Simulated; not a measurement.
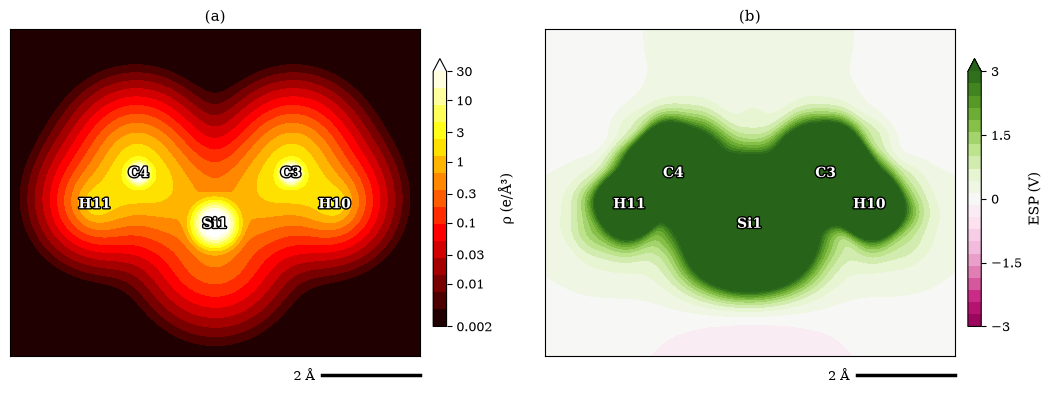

The picture shows: C$_{2}$H$_{7}$FSi···H$_{2}$. (a) electron density; (b) molecular electrostatic potential on the plane of atoms Si1, C3 and H10.

The product side of a reaction path; geometry: PBE0-D4/def2-TZVP.

The calculation used an electronic-structure code, RKS PBE0-D4/def2-TZVPP.

```xyz
13

Si   -0.2973    0.6113    0.6578
H     2.7934   -1.1265   -1.1837
C    -0.6253   -1.1859    0.9869
C    -0.6000    1.0848   -1.1114
H    -1.0993    1.4667    1.5737
H     2.6746   -0.6246   -0.6435
F     1.2484    0.9085    0.9980
H    -0.0199   -1.8207    0.3352
H    -1.6781   -1.4214    0.8075
H    -0.3951   -1.4425    2.0235
H    -0.3578    2.1361   -1.2824
H     0.0077    0.4796   -1.7888
H    -1.6513    0.9345   -1.3728
```

What do the fields say about this system?

Atoms in the plane: Si, C and H. C–Si (1.86 Å): the density is about 1 e/Å³ at the midpoint. C–H (1.09 Å): ρ is about 2 e/Å³ halfway. Outside the dense part of the complex the potential is most negative (−0.4 V) near F7, which lies off the plane.

Timing: the PBE0-D4/def2-TZVPP run behind this (13 atoms in its input) took 4.2 s (wall time) on 4 threads of Arm Neoverse N1. Launch command: `dft run in.yaml --threads 4 --pin off --events-out ev --progress --plain --max-ram 9574MiB`. The host was shared with other jobs. The program was a development build.
